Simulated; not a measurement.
**Y3Be: structure types compared**

Aim: relax 2 candidate structures of Y3Be by the same steps and rank them by energy.

Program: an electronic-structure code. Level of theory: DFT PBE, scalar-relativistic, plane waves, PAW. These are calculated values, not measurements.

## (1) The system as given

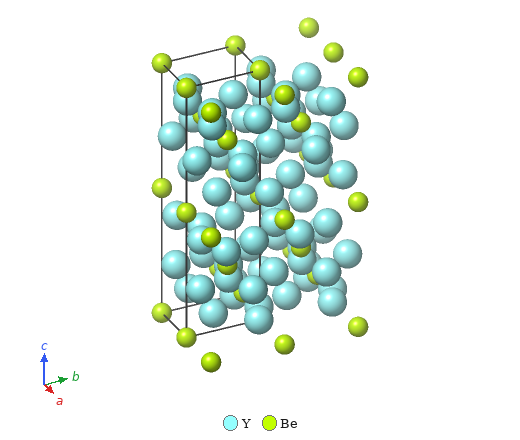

Start, viewed slightly off an axis; yttrium teal, beryllium green. 2×2×1 cells are drawn. Atoms on the faces are drawn again on the opposite ones. The cell drawn here is the conventional one.

As a file:

```cif
data_structure
_symmetry_space_group_name_H-M 'R-3c:H'
_symmetry_Int_Tables_number 167
_cell_length_a 6.4087
_cell_length_b 6.4087
_cell_length_c 16.1777
_cell_angle_alpha 90.000
_cell_angle_beta 90.000
_cell_angle_gamma 120.000
_cell_volume 575.42
loop_
_atom_site_label
_atom_site_type_symbol
_atom_site_symmetry_multiplicity
_atom_site_Wyckoff_symbol
_atom_site_fract_x
_atom_site_fract_y
_atom_site_fract_z
_atom_site_occupancy
Y1 Y 18 e 0.09417 0.33333 0.08333 1
Be1 Be 6 b 0.33333 0.66667 0.16667 1
```

This is candidate A: AlF3 type (R-3c, No. 167).

## (2) A first look at the start (candidate A)

The input, input.yaml:

```yaml
crystal:
  lattice:
    - [3.2043554385, 1.8500354749, 5.3925579551]
    - [-3.2043554385, 1.8500354749, 5.3925579551]
    - [0.0, -3.7000709499, 5.3925579551]
  atoms:
    - { symbol: "Y", position: [0.1775, 0.3225, 0.75] }
    - { symbol: "Y", position: [0.75, 0.1775, 0.3225] }
    - { symbol: "Y", position: [0.3225, 0.75, 0.1775] }
    - { symbol: "Y", position: [0.8225, 0.6775, 0.25] }
    - { symbol: "Y", position: [0.25, 0.8225, 0.6775] }
    - { symbol: "Y", position: [0.6775, 0.25, 0.8225] }
    - { symbol: Be, position: [0.5, 0.5, 0.5] }
    - { symbol: Be, position: [0.0, 0.0, 0.0] }
basis:
  ecutwfc: 420
kpoints:
  mp_grid: { grid: [3, 3, 3] }
hamiltonian:
  xc: pbe
scf:
  occupations: { method: gaussian, width: 0.1 }
  lower_state_search: "off"
output:
  forces: true
  stress: true
  eigenvalues: true
```

Started as:

```bash
dft run input.yaml --threads 1 --pin off --max-ram 2560MiB --backend cpu --events-out ev --progress --plain --runs-dir out
```

The program printed, shortened:

```text
[...]
SCF converged after 8 iterations
Free energy (F): -23267.362218 eV
[...]
E sigma→0 (E₀):  -23267.324411 eV
Entropy (-TS):   -0.075613 eV (-9.452 meV/atom)
Fermi energy:    10.108570 eV
[...]
--- Forces (eV/Å), atoms counted from 1 ---
  atom   1  Y     -1.47633347    -0.00000000     0.00000000
  atom   2  Y      0.73816673    -1.27854229    -0.00000000
  atom   3  Y      0.73816673     1.27854229     0.00000000
  atom   4  Y      1.47633347     0.00000000     0.00000000
  atom   5  Y     -0.73816673     1.27854229     0.00000000
  atom   6  Y     -0.73816673    -1.27854229    -0.00000000
  atom   7  Be     0.00000000    -0.00000000     0.00000000
  atom   8  Be    -0.00000000     0.00000000     0.00000000
[...]
--- Stress (GPa, compression-positive) ---
       23.694774       0.000000       0.000000
       -0.000000      23.694774       0.000000
        0.000000       0.000000      23.547000
  P = ⅓ Tr σ = 23.6455 GPa (236.455 kbar)
--- Band table (eV; the first three rows and the last of 6) ---
[...]
```

It took 3.8 s on 1 thread of Arm Neoverse V1, shared host; peak memory 0.41 GiB.

The probe gives pressure 23.6 GPa, largest force 1.48 eV/Å, gap on this mesh none (metal). Stress or forces are large, so a loose relaxation on a coarse mesh comes first.

## (3) A loose first relaxation (candidate A)

input.yaml, as its differences from that of step 2:

```diff
@@ -27 +27,6 @@
   eigenvalues: true
+relax:
+  adjacent_minimum: "off"
+  f_tol: 0.04
+  max_steps: 70
+  cell: { stress_tol: 0.4 }
```

Started as:

```bash
dft run input.yaml --threads 1 --pin off --max-ram 2560MiB --backend cpu --events-out ev --progress --plain --runs-dir out
```

The program printed:

```text
Warning: RAYON_NUM_THREADS=1 ignored (pool sized by the plan → 1); use --threads N
Engine: dft, aarch64-unknown-linux-gnu
Pseudopotentials: kind: paw
Pseudopotential: Y, paw, valence charge 11, recommended cutoff 420 eV (normal), Y.paw
Pseudopotential: Be, paw, valence charge 2, recommended cutoff 420 eV (normal), Be.paw
Functional definition: PBE
  parameter kappa = 0.804
  parameter beta = 0.06672455060314922
  exchange = pbe_x(kappa = kappa, mu = beta*pi^2/3)
  correlation = pbe_c(beta = beta)
Crystal: 8 atoms, lattice volume = 191.808 Å³
Basis set: ecut = 420 eV, 3739 PW (Γ), exchange–correlation on 90×90×90 points (8 copies of the dense FFT grid, shifted against one another)
Bands: 43, of which v1, the nominal top of the filled ones, is band 35 counted from 1 (34 counted from 0)
Symmetry: 12 space group operations
Space group: R-3c (ITA 167), of the structure as read, at distance tolerance 5.8e-5 Å
k-points: 6 of 27
Non-local potential: Y, projectors of the file, l = 0: 3, l = 1: 2, l = 2: 2, l = 3: 1
Non-local potential: Be, projectors of the file, l = 0: 2, l = 1: 2, l = 2: 1
PAW form: soft (Blöchl's): semilocal exchange-correlation on the pseudo side does not see the compensation charge
PAW one-centre angular grid: Y, 590 points (default); XC on 64 Gauss nodes
PAW one-centre angular grid: Be, 110 points (default); XC on 64 Gauss nodes
Initial density: superposition of atomic densities (neutral atoms: chi_scale 0, normalization atom), corrected by the library's trained network
Initial wavefunctions: pseudopotential atomic-orbital guess
Functional: x = pbe(κ = 0.804, μ = 0.2195149727645171), c = pbe(β = 0.06672455060314922)
SCF iter   1: F=—  HF=-23267.365699 eV  |F-HF|=—  |Δ(HF+E_count)|=         —  Δρ=7.33e-3  dr2=1.02e-1  ethr=1.77e-3  ⟨swp⟩=7.3  Hψ=1109  notcnv=0
preconditioner: auto → Kerker (q_TF=auto, 2.306 Å⁻¹)  [metal: Δε(μ)=0.031 eV  Ē_g=2.317 eV  σ=0.100 eV  W_gap=0.17  n_scr=50 (ndim 8)  ℏωp=12.6 eV  f_vac=0.000  D(μ)=14.84/eV (n_scr^D=168)]
SCF iter   2: F=—  HF=-23267.366208 eV  |F-HF|=—  |Δ(HF+E_count)|=   5.08e-4  Δρ=4.43e-3  dr2=4.52e-2  ethr=1.46e-4  ⟨swp⟩=1.0  Hψ=306  notcnv=0
SCF iter   3: F=—  HF=-23267.362332 eV  |F-HF|=—  |Δ(HF+E_count)|=   3.88e-3  Δρ=7.43e-4  dr2=1.41e-3  ethr=6.46e-5  ⟨swp⟩=2.0  Hψ=294  notcnv=0
SCF iter   4: F=—  HF=-23267.362183 eV  |F-HF|=—  |Δ(HF+E_count)|=   1.49e-4  Δρ=3.51e-4  dr2=2.68e-4  ethr=2.02e-6  ⟨swp⟩=2.0  Hψ=304  notcnv=0
SCF iter   5: F=—  HF=-23267.362191 eV  |F-HF|=—  |Δ(HF+E_count)|=   7.77e-6  Δρ=8.48e-5  dr2=2.19e-5  ethr=3.83e-7  ⟨swp⟩=2.0  Hψ=313  notcnv=0
SCF iter   6: F=—  HF=-23267.362218 eV  |F-HF|=—  |Δ(HF+E_count)|=   2.71e-5  Δρ=2.15e-5  dr2=1.71e-6  ethr=3.13e-8  ⟨swp⟩=2.0  Hψ=306  notcnv=0
SCF iter   7: F=—  HF=-23267.362218 eV  |F-HF|=—  |Δ(HF+E_count)|=   7.29e-8  Δρ=7.46e-6  dr2=1.91e-7  ethr=2.44e-9  ⟨swp⟩=2.0  Hψ=275  notcnv=0
SCF iter   8: F=-23267.362218 eV  HF=-23267.362218 eV  |F-HF|=1.35e-9  |Δ(HF+E_count)|=   1.02e-8  Δρ=1.59e-6  dr2=7.50e-9  ethr=1.43e-10  ⟨swp⟩=6.5  Hψ=841  notcnv=0
SCF 1 converged in 8 iterations: F = -23267.362218 eV  dr2 = 7.50e-9
relax step   1: F+E_penalty+E_count = -23267.36221760 eV  Δ(F+E_penalty+E_count) = +0.000e0 eV  max|allowed force component| = 1.476e0 eV/Å  Δτ_max = 0.0000 Å  P = +23.646 GPa  Ω = 191.808 Å³  (8 SCF iters, dr2 threshold 1.00e-7 eV, accepted)
Crystal: 8 atoms, lattice volume = 221.047 Å³
Basis set: ecut = 420 eV, 4351 PW (Γ), exchange–correlation on 90×90×90 points (8 copies of the dense FFT grid, shifted against one another)
Initial density: handed on by an earlier stage of this run
Initial wavefunctions: those handed on with the density
SCF iter   1: F=—  HF=-23271.889322 eV  |F-HF|=—  |Δ(HF+E_count)|=         —  Δρ=2.04e-2  dr2=3.66e0  ethr=3.10e-3  ⟨swp⟩=6.7  Hψ=884  notcnv=0
preconditioner: auto → Kerker (q_TF=auto, 2.252 Å⁻¹)  [metal: Δε(μ)=0.011 eV  Ē_g=2.119 eV  σ=0.100 eV  W_gap=0.06  n_scr=52 (ndim 8)  ℏωp=11.7 eV  f_vac=0.000  D(μ)=17.75/eV (n_scr^D=180)]
SCF iter   2: F=—  HF=-23271.316693 eV  |F-HF|=—  |Δ(HF+E_count)|=   5.73e-1  Δρ=7.93e-3  dr2=5.82e-1  ethr=3.10e-3  ⟨swp⟩=2.0  Hψ=351  notcnv=0  defer=1
SCF iter   3: F=—  HF=-23271.219039 eV  |F-HF|=—  |Δ(HF+E_count)|=   9.77e-2  Δρ=1.95e-3  dr2=1.70e-2  ethr=8.31e-4  ⟨swp⟩=2.0  Hψ=354  notcnv=0  defer=4
SCF iter   4: F=—  HF=-23271.215285 eV  |F-HF|=—  |Δ(HF+E_count)|=   3.75e-3  Δρ=5.42e-4  dr2=1.55e-3  ethr=2.42e-5  ⟨swp⟩=2.2  Hψ=346  notcnv=0  defer=1
SCF iter   5: F=—  HF=-23271.215041 eV  |F-HF|=—  |Δ(HF+E_count)|=   2.45e-4  Δρ=1.98e-4  dr2=1.95e-4  ethr=2.22e-6  ⟨swp⟩=2.0  Hψ=318  notcnv=0  defer=1
SCF iter   6: F=—  HF=-23271.215064 eV  |F-HF|=—  |Δ(HF+E_count)|=   2.30e-5  Δρ=4.73e-5  dr2=8.46e-6  ethr=2.78e-7  ⟨swp⟩=2.0  Hψ=292  notcnv=0  defer=1
SCF iter   7: F=-23271.215065 eV  HF=-23271.215065 eV  |F-HF|=4.08e-8  |Δ(HF+E_count)|=   1.01e-6  Δρ=9.30e-6  dr2=2.98e-7  ethr=1.14e-9  ⟨swp⟩=8.7  Hψ=1120  notcnv=0
SCF 2 converged in 7 iterations: F = -23271.215065 eV  dr2 = 2.98e-7
relax step   2: F+E_penalty+E_count = -23271.21506459 eV  Δ(F+E_penalty+E_count) = -3.853e0 eV  max|allowed force component| = 1.167e0 eV/Å  Δτ_max = 0.0883 Å  P = +11.539 GPa  Ω = 221.047 Å³  energy of the carried Pulay correction = -1.358e-3 eV  (7 SCF iters, dr2 threshold 8.00e-7 eV, accepted)
Crystal: 8 atoms, lattice volume = 241.873 Å³
Basis set: ecut = 420 eV, 4741 PW (Γ), exchange–correlation on 90×90×90 points (8 copies of the dense FFT grid, shifted against one another)
SCF iter   1: F=—  HF=-23274.107987 eV  |F-HF|=—  |Δ(HF+E_count)|=         —  Δρ=1.82e-2  dr2=2.92e0  ethr=3.10e-3  ⟨swp⟩=7.2  Hψ=935  notcnv=0
preconditioner: auto → Kerker (q_TF=auto, 2.219 Å⁻¹)  [metal: Δε(μ)=0.036 eV  Ē_g=2.064 eV  σ=0.100 eV  W_gap=0.20  n_scr=58 (ndim 8)  ℏωp=11.2 eV  f_vac=0.000  D(μ)=18.52/eV (n_scr^D=192)]
SCF iter   2: F=—  HF=-23273.664303 eV  |F-HF|=—  |Δ(HF+E_count)|=   4.44e-1  Δρ=7.63e-3  dr2=4.44e-1  ethr=3.10e-3  ⟨swp⟩=1.8  Hψ=328  notcnv=0
SCF iter   3: F=—  HF=-23273.608019 eV  |F-HF|=—  |Δ(HF+E_count)|=   5.63e-2  Δρ=1.88e-3  dr2=1.13e-2  ethr=6.34e-4  ⟨swp⟩=2.0  Hψ=350  notcnv=0  defer=1
SCF iter   4: F=—  HF=-23273.608745 eV  |F-HF|=—  |Δ(HF+E_count)|=   7.26e-4  Δρ=6.97e-4  dr2=3.28e-3  ethr=1.61e-5  ⟨swp⟩=2.0  Hψ=335  notcnv=0  defer=1
SCF iter   5: F=—  HF=-23273.608357 eV  |F-HF|=—  |Δ(HF+E_count)|=   3.89e-4  Δρ=1.27e-4  dr2=8.84e-5  ethr=4.68e-6  ⟨swp⟩=2.0  Hψ=322  notcnv=0  defer=1
SCF iter   6: F=—  HF=-23273.608401 eV  |F-HF|=—  |Δ(HF+E_count)|=   4.45e-5  Δρ=3.36e-5  dr2=6.78e-6  ethr=1.26e-7  ⟨swp⟩=2.3  Hψ=349  notcnv=0  defer=1
SCF iter   7: F=-23273.608401 eV  HF=-23273.608401 eV  |F-HF|=1.82e-10  |Δ(HF+E_count)|=   3.17e-7  Δρ=5.63e-6  dr2=1.29e-7  ethr=1.14e-9  ⟨swp⟩=7.7  Hψ=972  notcnv=0
SCF 3 converged in 7 iterations: F = -23273.608401 eV  dr2 = 1.29e-7
relax step   3: F+E_penalty+E_count = -23273.60840071 eV  Δ(F+E_penalty+E_count) = -2.393e0 eV  max|allowed force component| = 1.086e0 eV/Å  Δτ_max = 0.1948 Å  P = +3.695 GPa  Ω = 241.873 Å³  energy of the carried Pulay correction = -2.215e-3 eV  (7 SCF iters, dr2 threshold 8.00e-7 eV, accepted)
[... 13 lines left out ...]
relax step   4: F+E_penalty+E_count = -23274.86616832 eV  Δ(F+E_penalty+E_count) = -1.258e0 eV  max|allowed force component| = 6.843e-1 eV/Å  Δτ_max = 0.1951 Å  P = -0.404 GPa  Ω = 248.214 Å³  energy of the carried Pulay correction = -2.460e-3 eV  (7 SCF iters, dr2 threshold 8.00e-7 eV, accepted)
[... 12 lines left out ...]
relax step   5: F+E_penalty+E_count = -23275.37336872 eV  Δ(F+E_penalty+E_count) = -5.072e-1 eV  max|allowed force component| = 1.605e-2 eV/Å  Δτ_max = 0.1901 Å  P = -1.778 GPa  Ω = 243.563 Å³  energy of the carried Pulay correction = -2.281e-3 eV  (7 SCF iters, dr2 threshold 8.00e-7 eV, accepted)
[... 9 lines left out ...]
relax step   6: F+E_penalty+E_count = -23275.42949920 eV  Δ(F+E_penalty+E_count) = -5.613e-2 eV  max|allowed force component| = 8.420e-3 eV/Å  Δτ_max = 0.0156 Å  P = -1.009 GPa  Ω = 237.690 Å³  energy of the carried Pulay correction = -2.049e-3 eV  (4 SCF iters, dr2 threshold 8.00e-7 eV, accepted)
[... 10 lines left out ...]
relax step   7: F+E_penalty+E_count = -23275.44731971 eV  Δ(F+E_penalty+E_count) = -1.782e-2 eV  max|allowed force component| = 2.149e-2 eV/Å  Δτ_max = 0.0117 Å  P = +0.047 GPa  Ω = 231.518 Å³  energy of the carried Pulay correction = -1.799e-3 eV  (5 SCF iters, dr2 threshold 8.00e-7 eV, accepted)
Basis set: ecut = 420 eV, 4585 PW (Γ), exchange–correlation on 96×96×96 points (8 copies of the dense FFT grid, shifted against one another)
Initial wavefunctions: pseudopotential atomic-orbital guess (no wavefunctions were taken with the density)
iter 1 solved again at ethr=9.39e-6 eV; its pass at ethr=3.10e-3 eV (dr2=6.57e-3 eV) is discarded
SCF iter   1: F=—  HF=-23275.449477 eV  |F-HF|=—  |Δ(HF+E_count)|=         —  Δρ=6.76e-5  dr2=1.07e-6  ethr=9.39e-6  ⟨swp⟩=3.3  Hψ=1576  notcnv=0
eigensolver tolerance schedule: the retry pair's looser diagonalisation over-reported the residual by 6169.75 of it (diagonalisation noise at an unbounded share of the residual, at the tolerance the schedule requests for it); recorded, not acted on — ethr = c·dr2/N_el stays at c = 1.0e-1
preconditioner: auto → Kerker (q_TF=auto, 2.235 Å⁻¹)  [metal: Δε(μ)=0.092 eV  Ē_g=2.273 eV  σ=0.100 eV  W_gap=0.47  n_scr=52 (ndim 8)  ℏωp=11.4 eV  f_vac=0.000  D(μ)=7.53/eV (n_scr^D=58)]
SCF iter   2: F=—  HF=-23275.449344 eV  |F-HF|=—  |Δ(HF+E_count)|=   1.33e-4  Δρ=3.51e-5  dr2=2.74e-7  ethr=1.52e-9  ⟨swp⟩=3.0  Hψ=526  notcnv=0
SCF iter   3: F=—  HF=-23275.449349 eV  |F-HF|=—  |Δ(HF+E_count)|=   5.36e-6  Δρ=2.59e-6  dr2=2.93e-8  ethr=3.92e-10  ⟨swp⟩=3.0  Hψ=507  notcnv=0
SCF iter   4: F=-23275.449349 eV  HF=-23275.449349 eV  |F-HF|=2.22e-10  |Δ(HF+E_count)|=   1.72e-9  Δρ=7.07e-7  dr2=1.05e-9  ethr=7.31e-12  ⟨swp⟩=5.8  Hψ=895  notcnv=0
SCF 8 converged in 4 iterations: F = -23275.449349 eV  dr2 = 1.05e-9
relax step   8: F+E_penalty+E_count = -23275.44934935 eV  Δ(F+E_penalty+E_count) = -2.030e-3 eV  max|allowed force component| = 2.150e-2 eV/Å  Δτ_max = 0.0000 Å  P = +0.052 GPa  Ω = 231.518 Å³  stress off target by 1.33e-1 GPa  SCF on the basis re-selected at this cell (its energy is not comparable with the rows above)  (4 SCF iters)
basis re-selected at this cell: Δ(F+E_penalty+E_count) = -2.030e-3 eV, ΔP = +0.006 GPa vs the last step (what re-selecting the basis moved, of the pressure what is left beyond the Pulay correction that the steps carried, after the strain that the cell walked since its last selection, with what the two solves' SCF thresholds leave and, on support functions, any second-order correction that the steps lacked; it is no measure of the basis error at this ecutwfc). The dense FFT grid was sized anew with the basis: this SCF ran on 48×48×48 points, the steps before it on 45×45×45, so part of this shift can come from that change (see relax.cell in the input reference). This SCF's stress stands 1.33e-1 GPa from its target on what of the cell is left free (relax.cell.stress_tol is 4.00e-1 GPa) and its largest allowed force component is 2.15e-2 eV/Å (relax.f_tol is 4.00e-2 eV/Å): within both
SCF converged after 4 iterations
Free energy (F): -23275.449349 eV
Harris-Foulkes:  -23275.449349 eV  (|F-HF|=2.22e-10)
Internal energy: -23275.411716 eV  (E = F + TS)
E sigma→0 (E₀):  -23275.430533 eV
Entropy (-TS):   -0.037633 eV (-4.704 meV/atom)
Fermi energy:    8.149641 eV
--- Per-component energies (eV) ---
  E_band       = -791.023247
  E_kinetic    = 1858.554704
  E_local      = -3926.403424  (includes V_loc(G=0)·N_el)
  E_nonlocal   = 310.379741
  E_hartree    = 1257.788262
  E_xc         = -1072.697993
  E_vxc        = -1226.795369  (∫ρ·V_xc dr)
  E_paw        = -17071.289381  (= ΣΔE_a)
  E_vpaw       = -322.335124  (= ΣTr[D̂ρ^β])
  E_aug_tail   = 0.000019  (compensation charges beyond the density's cutoff)
  E_ewald      = -4631.743644
  E_smearing   = -0.037633  (= −TS)
  E_closure    = 0.000000  (closes the sum)
  Σ components = -23275.449349   (vs F -23275.449349, Δ=0.00e0)
--- Forces (eV/Å), atoms counted from 1 ---
  atom   1  Y      0.02149653     0.00000000    -0.00000000
  atom   2  Y     -0.01074827     0.01861654     0.00000000
  atom   3  Y     -0.01074827    -0.01861654    -0.00000000
  atom   4  Y     -0.02149653    -0.00000000     0.00000000
  atom   5  Y      0.01074827    -0.01861654    -0.00000000
  atom   6  Y      0.01074827     0.01861654     0.00000000
  atom   7  Be     0.00000000    -0.00000000    -0.00000000
  atom   8  Be     0.00000000     0.00000000     0.00000000
  max |Σ_I F_I| component: 4.63e-18 eV/Å
--- Stress (GPa, compression-positive) ---
        0.132545      -0.000000       0.000000
       -0.000000       0.132545       0.000000
        0.000000       0.000000      -0.108170
  P = ⅓ Tr σ = 0.0523 GPa (0.523 kbar)
--- Band table (eV; the first three rows and the last of 6) ---
  k-point 0: bands = ["-34.5570", "-34.5191", "-34.5191", "-34.5133", "-34.5133", "-34.5032", "-14.8024", "-14.7332", "-14.7332", "-14.6149", "-14.6149", "-14.6043", "-14.5460", "-14.5250", "-14.4899", "-14.4605", "-14.4605", "-14.4582", "-14.4582", "-14.3680", "-14.3680", "-14.3655", "-14.3655", "-14.3273", "3.0261", "5.5824", "6.1293", "6.7978", "6.7978", "6.8447", "7.4394", "7.6209", "7.6209", "7.7311", "7.7403", "7.7403", "8.8307", "8.8307", "8.9556", "9.1202", "9.3005", "9.3005", "10.2109"]
  k-point 1: bands = ["-34.5477", "-34.5290", "-34.5190", "-34.5154", "-34.5093", "-34.5046", "-14.7697", "-14.7454", "-14.7156", "-14.6473", "-14.5846", "-14.5645", "-14.5260", "-14.4963", "-14.4887", "-14.4747", "-14.4726", "-14.4554", "-14.4553", "-14.4424", "-14.3890", "-14.3730", "-14.3551", "-14.3449", "3.6249", "4.8986", "6.0859", "6.3574", "6.5661", "7.0378", "7.2076", "7.6405", "7.7426", "7.8331", "8.0637", "8.3531", "8.4002", "8.5888", "8.8610", "8.8962", "9.2490", "9.4421", "9.5592"]
  k-point 2: bands = ["-34.5438", "-34.5252", "-34.5204", "-34.5179", "-34.5099", "-34.5078", "-14.7502", "-14.7155", "-14.6919", "-14.6238", "-14.5845", "-14.5739", "-14.5356", "-14.5351", "-14.4999", "-14.4889", "-14.4797", "-14.4522", "-14.4456", "-14.4233", "-14.4164", "-14.3700", "-14.3698", "-14.3485", "3.7953", "5.1549", "5.7513", "6.1743", "6.3849", "7.0971", "7.4064", "7.5134", "7.6958", "7.8119", "8.0066", "8.3186", "8.3848", "8.5373", "8.7684", "8.9338", "9.2593", "9.5611", "9.6043"]
  k-point 5: bands = ["-34.5311", "-34.5304", "-34.5234", "-34.5215", "-34.5111", "-34.5076", "-14.7129", "-14.6847", "-14.6830", "-14.6179", "-14.5878", "-14.5642", "-14.5624", "-14.5351", "-14.5256", "-14.4893", "-14.4864", "-14.4404", "-14.4370", "-14.4251", "-14.4054", "-14.3870", "-14.3869", "-14.3779", "4.4167", "4.5933", "5.5810", "6.1371", "6.2706", "7.0106", "7.4848", "7.7221", "7.7607", "7.8000", "8.1761", "8.2439", "8.3785", "8.5709", "8.7733", "8.7956", "9.2312", "9.2842", "9.5274"]
--- Relaxed structure (7 steps of the walk, 7 accepted, 1 SCFs on fresh bases) ---
  F+E_penalty+E_count = -23275.44934935 eV   max|allowed force component| = 2.150e-2 eV/Å   (the final SCF, on the basis selected at the relaxed cell)
  cell:  # Å, volume = 231.5179 Å³
    - [3.4393947828655813, 1.985735503719376, 5.649758017609839]
    - [-3.4393947828655813, 1.985735503719376, 5.649758017609839]
    - [2.6786263207340833e-34, -3.9714710074911372, 5.649758017591428]
  atoms:
    - { symbol: Y, position: [0.06896058238708452, 0.43103941761291553, 0.7500000000000001] }
    - { symbol: Y, position: [0.75, 0.06896058238708458, 0.4310394176129155] }
    - { symbol: Y, position: [0.4310394176129155, 0.75, 0.06896058238708463] }
    - { symbol: Y, position: [0.9310394176129155, 0.5689605823870846, 0.25] }
    - { symbol: Y, position: [0.25, 0.9310394176129154, 0.5689605823870846] }
    - { symbol: Y, position: [0.5689605823870846, 0.25, 0.9310394176129155] }
    - { symbol: Be, position: [0.5000000000000001, 0.5000000000000001, 0.5] }
    - { symbol: Be, position: [-1.8693278377520014e-19, 1.4371599637061526e-18, -1.250227179929078e-18] }
```

Wall time 32 s (1 thread of Arm Neoverse V1, shared host); peak memory 0.45 GiB.

The steps of the relaxation:

| step | E - E(step 1) (eV/cell) | largest force component (eV/Å) | pressure (GPa) | volume (Å³) |
| --- | --- | --- | --- | --- |
| 1 | 0.0000 | 1.4763 | 23.65 | 191.81 |
| 2 | -3.8528 | 1.1673 | 11.54 | 221.05 |
| 3 | -6.2462 | 1.0863 | 3.69 | 241.87 |
| 4 | -7.5040 | 0.6843 | -0.40 | 248.21 |
| 5 | -8.0112 | 0.0160 | -1.78 | 243.56 |
| 6 | -8.0673 | 0.0084 | -1.01 | 237.69 |
| 7 | -8.0851 | 0.0215 | 0.05 | 231.52 |
| 8 | -8.0871 | 0.0215 | 0.05 | 231.52 |

Step 1 is the start. Step 8 repeats the geometry before it on a plane-wave basis chosen anew for that cell, so its energy need not be comparable with the rows above.

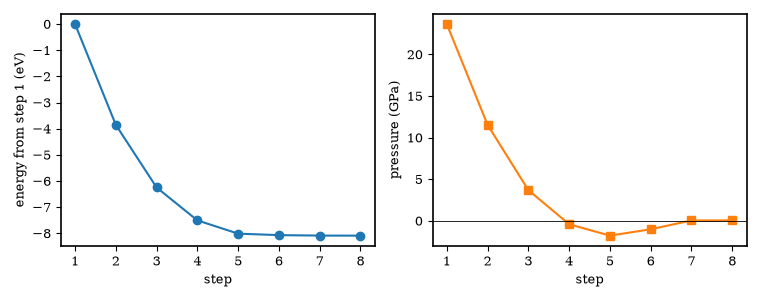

Energy and pressure along the relaxation.

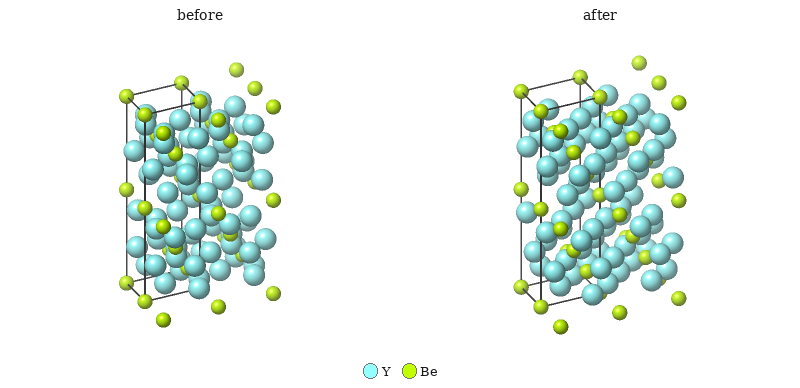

Before and after, at one scale.

Lengths and angles in the start's conventional setting:

|  | before | after | change |
| --- | --- | --- | --- |
| a (Å) | 6.409 | 6.879 | +7.3 % |
| b (Å) | 6.409 | 6.879 | +7.3 % |
| c (Å) | 16.178 | 16.949 | +4.8 % |
| volume (Å³/atom) | 23.98 | 28.94 | +20.7 % |
| shortest distance (Å) | 2.336 | 2.737 | +17.2 % |
| space group (0.01 Å) | R-3c | R-3c | same |

Forces and stress were held to the start's 12 operations: a distortion of lower symmetry was not tested.

(Part 1 of 4 ends here.)
